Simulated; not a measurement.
Geometry relaxation, with input and output: Si (part 1 of 2)

The run: geometry relaxation of Si (slab, 4 atoms in the cell). Method and program: DFT PBE+D3(BJ), scalar-relativistic, plane waves, PAW, no spin polarisation.

The input holds or restrains some coordinates. Figures and captions count atoms from 1; the log counts them from 0 in places.

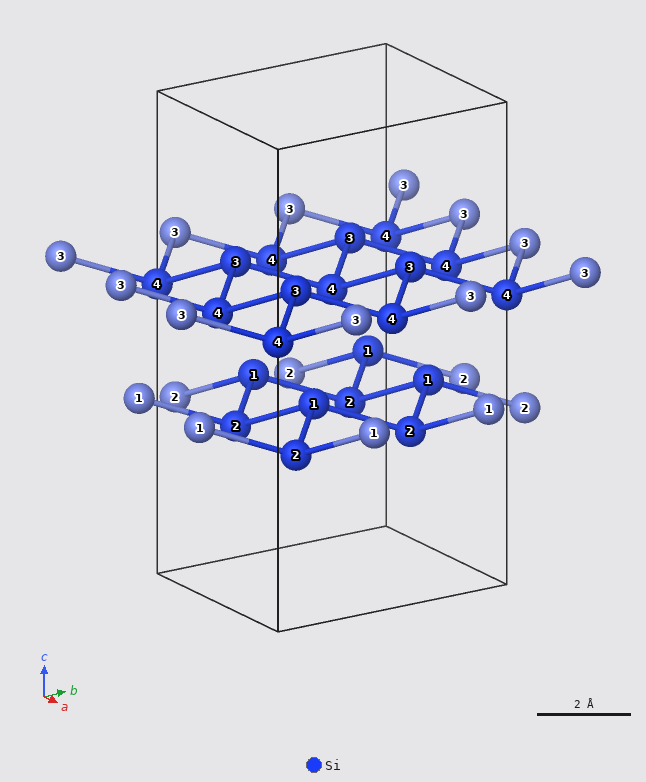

**Figure 1.** The starting structure (ball-and-stick view of the 2 × 2 repeat of the cell, with the vacuum cut short, seen slightly off an axis; neighbours outside the cell are drawn fainter; atoms are numbered from 1 in the order of the input). Near neighbours in the crystal (not all of them lie inside the picture): Si has 3 Si at 2.34 Å.

The input
```yaml
crystal:
  lattice:
    - [3.8472023583, 0.0, 0.0]
    - [-1.9236011791, 3.3317749758, 0.0]
    - [0.0, 0.0, 18.4446971457]
  atoms:
    - { symbol: Si, position: [0.3333333333, 0.6666666667, 0.2842546875] }
    - { symbol: Si, position: [0.6666666667, 0.3333333333, 0.243972561] }
    - { symbol: Si, position: [0.6666666667, 1.3333333333, 0.440033766] }
    - { symbol: Si, position: [1.0, 1.0, 0.3997448521] }
basis:
  ecutwfc: 420
kpoints:
  mp_grid: { grid: [9, 9, 1] }
hamiltonian:
  xc: pbe
  dispersion: d3bj
scf:
  occupations: { method: gaussian, width: 0.1 }
output:
  forces: true
  eigenvalues: true
relax:
  adjacent_minimum: "off"
  f_tol: 0.003
  max_steps: 20
  constraints: [{ site: 1 }, { sites: [0, 2, 3], fix: xy }]
efield:
  axis: 3
  dipole_correction: true
  ramp_width: 0.04
```

Launch command:
```bash
dft run input.yaml --threads 1 --pin off --max-ram 3072MiB --backend cpu --events-out ev --progress --plain --runs-dir out
```

Output
```
Engine: dft, x86_64-unknown-linux-gnu
Pseudopotentials: kind: paw
Pseudopotential: Si, paw, valence charge 4, recommended cutoff 420 eV (normal), Si.paw
Functional definition: PBE
  parameter kappa = 0.804
  parameter beta = 0.06672455060314922
  exchange = pbe_x(kappa = kappa, mu = beta*pi^2/3)
  correlation = pbe_c(beta = beta)
Crystal: 4 atoms, lattice volume = 236.424 Å³
Basis set: ecut = 420 eV, 4621 PW (Γ), exchange–correlation on 54×54×250 points (8 copies of the dense FFT grid, shifted against one another)
Bands: 12, of which v1, the nominal top of the filled ones, is band 8 counted from 1 (7 counted from 0)
Symmetry: 6 space group operations
Space group: P3m1 (ITA 156), of the structure as read, at distance tolerance 6.2e-5 Å
k-points: 12 of 81 (time reversal used)
Non-local potential: Si, projectors of the file, l = 0: 2, l = 1: 2, l = 2: 2
PAW form: soft (Blöchl's): semilocal exchange-correlation on the pseudo side does not see the compensation charge
PAW one-centre angular grid: Si, 110 points (default); XC on 64 Gauss nodes
Initial density: superposition of atomic densities (neutral atoms: chi_scale 0, normalization atom), corrected by the library's trained network
Initial wavefunctions: pseudopotential atomic-orbital guess
Functional: x = pbe(κ = 0.804, μ = 0.2195149727645171), c = pbe(β = 0.06672455060314922)
SCF iter   1: F=—  HF=-2541.614746 eV  |F-HF|=—  |Δ(HF+E_count)|=         —  Δρ=3.49e-3  dr2=6.78e-2  ethr=1.77e-3  p=-0.000 e·Å  D=-4.24e-6 V/Å  ΔV_dip=0.00 eV  dr2_dipole=1.35e-8  V_vac-E_F(+/−)=4.70/4.70 eV  ⟨swp⟩=8.7  Hψ=1257  notcnv=0
efield: sawtooth ramp at fractional position 0.8220 (placed from the atoms, in the widest stretch of the axis that holds none; the zero of the levels goes with the place), width 0.0400; the density the first Hamiltonian is built on has a dipole p = -0.000 e·Å; the dipole correction subtracts the counter field D = -4.24e-6 V/Å, which shifts the + side's vacuum level by +0.00 eV against the − side's; the planar-averaged density in the ramp window peaks in size at 5.7e-6 e/Å³
preconditioner: auto → LDOS  [insulator: Δε(μ)=0.417 eV  Ē_g=6.952 eV  σ=0.100 eV  W_gap=0.60  n_scr=10 (ndim 8)  ℏωp=9.7 eV  f_vac=0.565  D(μ)=1.67/eV (n_scr^D=6)  ε∞_Penn≈2.9  β→1.0]
SCF iter   2: F=—  HF=-2541.603607 eV  |F-HF|=—  |Δ(HF+E_count)|=   1.11e-2  Δρ=8.39e-4  dr2=3.69e-3  ethr=4.24e-4  p=0.000 e·Å  D=8.28e-6 V/Å  ΔV_dip=-0.00 eV  dr2_dipole=2.54e-8  V_vac-E_F(+/−)=4.54/4.54 eV  ⟨swp⟩=2.9  Hψ=337  notcnv=0
SCF iter   3: F=—  HF=-2541.603714 eV  |F-HF|=—  |Δ(HF+E_count)|=   1.07e-4  Δρ=3.15e-4  dr2=6.72e-4  ethr=2.30e-5  p=-0.000 e·Å  D=-1.39e-5 V/Å  ΔV_dip=0.00 eV  dr2_dipole=8.95e-9  V_vac-E_F(+/−)=4.56/4.56 eV  ⟨swp⟩=2.4  Hψ=223  notcnv=0
SCF iter   4: F=—  HF=-2541.603687 eV  |F-HF|=—  |Δ(HF+E_count)|=   2.66e-5  Δρ=9.53e-5  dr2=4.48e-5  ethr=4.20e-6  p=0.000 e·Å  D=3.73e-6 V/Å  ΔV_dip=-0.00 eV  dr2_dipole=2.52e-8  V_vac-E_F(+/−)=4.56/4.56 eV  ⟨swp⟩=2.4  Hψ=218  notcnv=0
SCF iter   5: F=—  HF=-2541.603668 eV  |F-HF|=—  |Δ(HF+E_count)|=   1.96e-5  Δρ=2.28e-5  dr2=2.22e-6  ethr=2.80e-7  p=-0.000 e·Å  D=-3.48e-6 V/Å  ΔV_dip=0.00 eV  dr2_dipole=5.57e-10  V_vac-E_F(+/−)=4.56/4.56 eV  ⟨swp⟩=2.3  Hψ=242  notcnv=0
SCF iter   6: F=-2541.603668 eV  HF=-2541.603668 eV  |F-HF|=4.85e-8  |Δ(HF+E_count)|=   4.16e-7  Δρ=4.14e-6  dr2=6.90e-8  ethr=1.41e-9  p=-0.000 e·Å  D=-2.62e-6 V/Å  ΔV_dip=0.00 eV  dr2_dipole=2.30e-12  V_vac-E_F(+/−)=4.56/4.56 eV  ⟨swp⟩=8.8  Hψ=945  notcnv=0
WARN: dispersion: an atom stands within reach of a switch of its C6 between two reference coordination numbers of its element: through that C6 alone, e_disp changes by 0.025 eV or more while the distances to its neighbours run over a stretch of 0.05 Å that contains this geometry (sites counted from 0 in the run's list of atoms or, in a supercell that it derives, in that cell's: here a list of 4) — site 0 (Si): coordination number 3.513 (about 3.33 to 3.69 with every neighbour 0.05 Å farther or nearer), switch near 3.404 between the references 3.868 (weight 0.69) and 2.941 (weight 0.31), e_disp changing by some 0.04 eV; site 3 (Si): coordination number 3.513 (about 3.33 to 3.69 with every neighbour 0.05 Å farther or nearer), switch near 3.404 between the references 3.868 (weight 0.69) and 2.941 (weight 0.31), e_disp changing by some 0.04 eV; some 0.07 eV in sum. This is how the published method behaves, and the energy and the forces stay consistent. Where you compare this geometry's total energy with another's, compare their components.e_disp too, and, where the geometries are yours to choose, keep both on one side of the switch, which a site's coordination number tells: a relaxation that ends in reach of it can search the other side under relax.adjacent_minimum: search, except where no move that the cell, the constraints and the symmetry allow carries the atom there
SCF 1 converged in 6 iterations: F = -2541.603668 eV  dr2 = 6.90e-8
  greatest PAW one-centre occupation: 0.671 electrons in one spin orbital (limit 2), on the Si atom at site 2 (counted from 0), in its partial waves of l = 0
relax step   1: F+E_penalty+E_count = -2541.60366820 eV  Δ(F+E_penalty+E_count) = +0.000e0 eV  max|allowed force component| = 8.930e-1 eV/Å  Δτ_max = 0.0000 Å  (6 SCF iters, dr2 threshold 2.25e-7 eV, accepted)
Initial density: handed on by an earlier stage of this run
Initial wavefunctions: those handed on with the density
iter 1 solved again at ethr=1.04e-3 eV; its pass at ethr=3.10e-3 eV (dr2=1.67e-1 eV) is discarded
SCF iter   1: F=—  HF=-2541.815215 eV  |F-HF|=—  |Δ(HF+E_count)|=         —  Δρ=4.96e-3  dr2=1.68e-1  ethr=1.04e-3  p=-0.000 e·Å  D=-2.59e-6 V/Å  ΔV_dip=0.00 eV  dr2_dipole=1.08e-2  V_vac-E_F(+/−)=4.78/4.78 eV  ⟨swp⟩=1.0  Hψ=952  notcnv=0
efield: sawtooth ramp at fractional position 0.8220 (handed on by an earlier solve), width 0.0400; the density the first Hamiltonian is built on has a dipole p = -0.000 e·Å; the dipole correction subtracts the counter field D = -2.59e-6 V/Å, which shifts the + side's vacuum level by +0.00 eV against the − side's; the planar-averaged density in the ramp window peaks in size at 2.2e-7 e/Å³
preconditioner: auto → LDOS  [insulator: Δε(μ)=0.439 eV  Ē_g=6.967 eV  σ=0.100 eV  W_gap=0.72  n_scr=10 (ndim 8)  ℏωp=9.7 eV  f_vac=0.550  D(μ)=0.93/eV (n_scr^D=4)  ε∞_Penn≈2.9  β→1.0]
SCF iter   2: F=—  HF=-2541.818068 eV  |F-HF|=—  |Δ(HF+E_count)|=   2.85e-3  Δρ=3.28e-3  dr2=1.62e-1  ethr=1.04e-3  p=-0.010 e·Å  D=-7.80e-3 V/Å  ΔV_dip=0.14 eV  dr2_dipole=1.12e-2  V_vac-E_F(+/−)=4.95/4.81 eV  ⟨swp⟩=3.6  Hψ=320  notcnv=0
SCF iter   3: F=—  HF=-2541.791258 eV  |F-HF|=—  |Δ(HF+E_count)|=   2.68e-2  Δρ=4.80e-4  dr2=1.17e-3  ethr=1.01e-3  p=-0.002 e·Å  D=-1.63e-3 V/Å  ΔV_dip=0.03 eV  dr2_dipole=9.82e-6  V_vac-E_F(+/−)=4.79/4.76 eV  ⟨swp⟩=2.8  Hψ=271  notcnv=0
SCF iter   4: F=—  HF=-2541.791208 eV  |F-HF|=—  |Δ(HF+E_count)|=   4.94e-5  Δρ=1.19e-4  dr2=1.37e-4  ethr=7.30e-6  p=-0.001 e·Å  D=-4.21e-4 V/Å  ΔV_dip=0.01 eV  dr2_dipole=3.89e-5  V_vac-E_F(+/−)=4.79/4.78 eV  ⟨swp⟩=2.1  Hψ=240  notcnv=0
SCF iter   5: F=-2541.791204 eV  HF=-2541.791203 eV  |F-HF|=1.38e-6  |Δ(HF+E_count)|=   5.44e-6  Δρ=2.65e-5  dr2=2.28e-6  ethr=3.12e-7  p=-0.001 e·Å  D=-7.63e-4 V/Å  ΔV_dip=0.01 eV  dr2_dipole=7.83e-9  V_vac-E_F(+/−)=4.79/4.77 eV  ⟨swp⟩=6.2  Hψ=918  notcnv=0
SCF 2 converged in 5 iterations: F = -2541.791204 eV  dr2 = 2.28e-6
  greatest PAW one-centre occupation: 0.665 electrons in one spin orbital (limit 2), on the Si atom at site 2 (counted from 0), in its partial waves of l = 0
relax step   2: F+E_penalty+E_count = -2541.79120440 eV  Δ(F+E_penalty+E_count) = -1.875e-1 eV  max|allowed force component| = 4.417e-1 eV/Å  Δτ_max = 0.1944 Å  (5 SCF iters, dr2 threshold 4.98e-5 eV, accepted)
iter 1 solved again at ethr=5.26e-4 eV; its pass at ethr=3.10e-3 eV (dr2=8.41e-2 eV) is discarded
SCF iter   1: F=—  HF=-2541.852212 eV  |F-HF|=—  |Δ(HF+E_count)|=         —  Δρ=3.74e-3  dr2=8.48e-2  ethr=5.26e-4  p=-0.001 e·Å  D=-7.63e-4 V/Å  ΔV_dip=0.01 eV  dr2_dipole=1.58e-3  V_vac-E_F(+/−)=4.84/4.83 eV  ⟨swp⟩=1.2  Hψ=877  notcnv=0
efield: sawtooth ramp at fractional position 0.8220 (handed on by an earlier solve), width 0.0400; the density the first Hamiltonian is built on has a dipole p = -0.001 e·Å; the dipole correction subtracts the counter field D = -7.63e-4 V/Å, which shifts the + side's vacuum level by +0.01 eV against the − side's; the planar-averaged density in the ramp window peaks in size at 2.7e-7 e/Å³
preconditioner: auto → LDOS  [insulator: Δε(μ)=0.488 eV  Ē_g=7.025 eV  σ=0.100 eV  W_gap=0.57  n_scr=10 (ndim 8)  ℏωp=9.7 eV  f_vac=0.546  D(μ)=0.88/eV (n_scr^D=4)  ε∞_Penn≈2.9  β→1.0]
SCF iter   2: F=—  HF=-2541.852692 eV  |F-HF|=—  |Δ(HF+E_count)|=   4.80e-4  Δρ=2.42e-3  dr2=8.35e-2  ethr=5.26e-4  p=-0.009 e·Å  D=-6.76e-3 V/Å  ΔV_dip=0.12 eV  dr2_dipole=5.03e-3  V_vac-E_F(+/−)=5.08/4.96 eV  ⟨swp⟩=3.6  Hψ=327  notcnv=0
SCF iter   3: F=—  HF=-2541.839198 eV  |F-HF|=—  |Δ(HF+E_count)|=   1.35e-2  Δρ=3.55e-4  dr2=3.64e-4  ethr=5.22e-4  p=-0.001 e·Å  D=-4.16e-4 V/Å  ΔV_dip=0.01 eV  dr2_dipole=1.81e-7  V_vac-E_F(+/−)=4.89/4.88 eV  ⟨swp⟩=2.2  Hψ=215  notcnv=0
SCF iter   4: F=—  HF=-2541.839234 eV  |F-HF|=—  |Δ(HF+E_count)|=   3.54e-5  Δρ=6.63e-5  dr2=1.61e-5  ethr=2.27e-6  p=0.000 e·Å  D=6.89e-5 V/Å  ΔV_dip=-0.00 eV  dr2_dipole=1.70e-6  V_vac-E_F(+/−)=4.88/4.89 eV  ⟨swp⟩=2.0  Hψ=239  notcnv=0
SCF iter   5: F=-2541.839236 eV  HF=-2541.839236 eV  |F-HF|=7.14e-9  |Δ(HF+E_count)|=   2.40e-6  Δρ=1.72e-5  dr2=1.39e-6  ethr=7.62e-8  p=-0.000 e·Å  D=-1.11e-4 V/Å  ΔV_dip=0.00 eV  dr2_dipole=1.10e-7  V_vac-E_F(+/−)=4.88/4.88 eV  ⟨swp⟩=9.9  Hψ=970  notcnv=0
SCF 3 converged in 5 iterations: F = -2541.839236 eV  dr2 = 1.39e-6
  greatest PAW one-centre occupation: 0.659 electrons in one spin orbital (limit 2), on the Si atom at site 2 (counted from 0), in its partial waves of l = 0
relax step   3: F+E_penalty+E_count = -2541.83923619 eV  Δ(F+E_penalty+E_count) = -4.803e-2 eV  max|allowed force component| = 8.621e-2 eV/Å  Δτ_max = 0.1705 Å  (5 SCF iters, dr2 threshold 1.22e-5 eV, accepted)
SCF iter   1: F=—  HF=-2541.848831 eV  |F-HF|=—  |Δ(HF+E_count)|=         —  Δρ=2.44e-3  dr2=3.18e-2  ethr=2.01e-3  p=-0.000 e·Å  D=-1.11e-4 V/Å  ΔV_dip=0.00 eV  dr2_dipole=1.79e-3  V_vac-E_F(+/−)=4.86/4.86 eV  ⟨swp⟩=4.2  Hψ=634  notcnv=0
efield: sawtooth ramp at fractional position 0.8220 (handed on by an earlier solve), width 0.0400; the density the first Hamiltonian is built on has a dipole p = -0.000 e·Å; the dipole correction subtracts the counter field D = -1.11e-4 V/Å, which shifts the + side's vacuum level by +0.00 eV against the − side's; the planar-averaged density in the ramp window peaks in size at 3.2e-7 e/Å³
preconditioner: auto → LDOS  [insulator: Δε(μ)=0.492 eV  Ē_g=7.031 eV  σ=0.100 eV  W_gap=0.58  n_scr=10 (ndim 8)  ℏωp=9.7 eV  f_vac=0.541  D(μ)=0.81/eV (n_scr^D=4)  ε∞_Penn≈2.9  β→1.0]
SCF iter   2: F=—  HF=-2541.850472 eV  |F-HF|=—  |Δ(HF+E_count)|=   1.64e-3  Δρ=1.66e-3  dr2=4.07e-2  ethr=1.99e-4  p=-0.010 e·Å  D=-7.85e-3 V/Å  ΔV_dip=0.14 eV  dr2_dipole=6.00e-3  V_vac-E_F(+/−)=5.04/4.90 eV  ⟨swp⟩=3.5  Hψ=391  notcnv=0
SCF iter   3: F=—  HF=-2541.844132 eV  |F-HF|=—  |Δ(HF+E_count)|=   6.34e-3  Δρ=2.77e-4  dr2=1.32e-3  ethr=1.99e-4  p=0.003 e·Å  D=2.29e-3 V/Å  ΔV_dip=-0.04 eV  dr2_dipole=4.74e-4  V_vac-E_F(+/−)=4.83/4.88 eV  ⟨swp⟩=2.0  Hψ=192  notcnv=0
SCF iter   4: F=—  HF=-2541.844007 eV  |F-HF|=—  |Δ(HF+E_count)|=   1.25e-4  Δρ=1.05e-4  dr2=1.29e-4  ethr=8.24e-6  p=-0.001 e·Å  D=-3.91e-4 V/Å  ΔV_dip=0.01 eV  dr2_dipole=1.53e-5  V_vac-E_F(+/−)=4.87/4.86 eV  ⟨swp⟩=2.6  Hψ=221  notcnv=0
SCF iter   5: F=—  HF=-2541.844005 eV  |F-HF|=—  |Δ(HF+E_count)|=   2.29e-6  Δρ=2.28e-5  dr2=4.77e-6  ethr=8.08e-7  p=0.000 e·Å  D=5.75e-5 V/Å  ΔV_dip=-0.00 eV  dr2_dipole=1.80e-6  V_vac-E_F(+/−)=4.87/4.87 eV  ⟨swp⟩=2.4  Hψ=203  notcnv=0
SCF iter   6: F=-2541.844005 eV  HF=-2541.844005 eV  |F-HF|=4.97e-8  |Δ(HF+E_count)|=   8.56e-9  Δρ=5.89e-6  dr2=2.30e-7  ethr=2.90e-9  p=-0.000 e·Å  D=-5.65e-5 V/Å  ΔV_dip=0.00 eV  dr2_dipole=2.45e-8  V_vac-E_F(+/−)=4.87/4.87 eV  ⟨swp⟩=6.9  Hψ=968  notcnv=0
SCF 4 converged in 6 iterations: F = -2541.844005 eV  dr2 = 2.30e-7
  greatest PAW one-centre occupation: 0.658 electrons in one spin orbital (limit 2), on the Si atom at site 2 (counted from 0), in its partial waves of l = 0
relax step   4: F+E_penalty+E_count = -2541.84400476 eV  Δ(F+E_penalty+E_count) = -4.769e-3 eV  max|allowed force component| = 2.796e-2 eV/Å  Δτ_max = 0.0931 Å  (6 SCF iters, dr2 threshold 4.64e-7 eV, accepted)
```

Time and hardware: a run of the PBE+D3(BJ) relaxation behind this (4 atoms in its input) took 32 s of wall time on one thread of Intel Xeon Platinum 8175M (Skylake/Cascade Lake), with a peak memory of 0.43 GiB. The host was shared, so the time is rough. The program was a development build.
